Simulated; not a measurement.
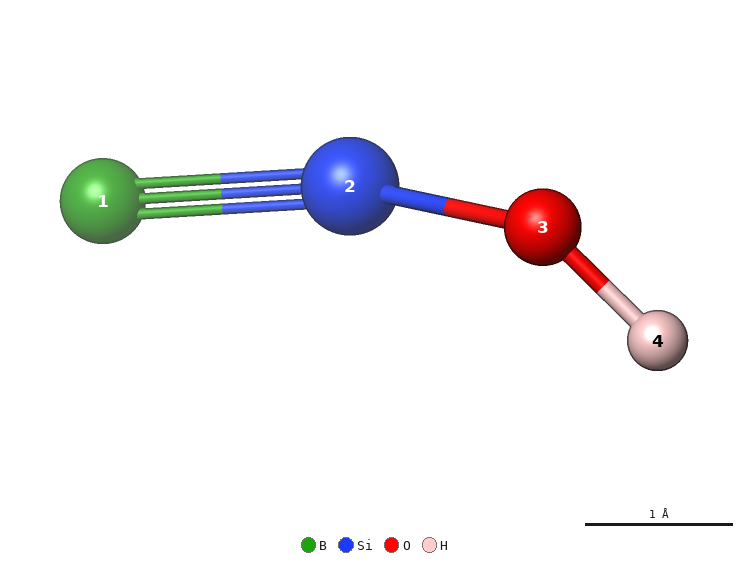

Simulated data, not a measurement (program: the program).

Orthographic view. Distant atoms are faded towards the background colour. Geometry: atoms displaced at random (about 0.13 Å) from a stationary point of GFN2-xTB.

Write a Z-matrix (Å, degrees) in the order of the atom numbers, with these reference atoms: 2 to 1; 3 to 2, 1; 4 to 3, 2, 1.

```
B  
Si   1   1.875
O    2   1.754   1   160.7
H    3   1.103   2   131.3   1    87.5
```

The CCSD(T)/def2-TZVPP run behind this (4 atoms in its input) took 39 s of wall time on 4 threads (processor not recorded). The program was a development build.
